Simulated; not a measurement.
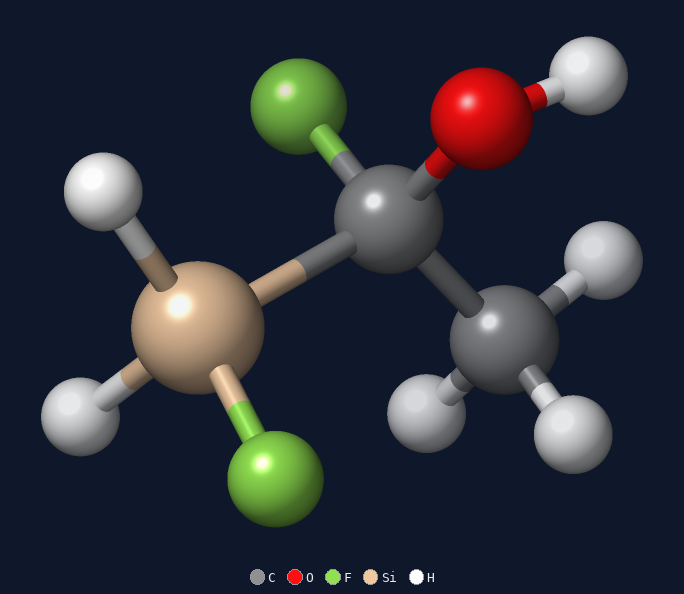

Computed geometry: PBE-D4/def2-SVP optimisation. No frequency run is at hand to confirm it as a minimum. Method: RKS PBE-D4/def2-SVP.

What is the dipole moment?

Answer. 1.95 D.

Give the dispersion correction at this level.

Answer. −23.3 kJ/mol.

Cost: the run behind this (12 atoms in its input) needed 18 s on 4 threads of Arm Neoverse V2. The host was shared, and the program was a development build.
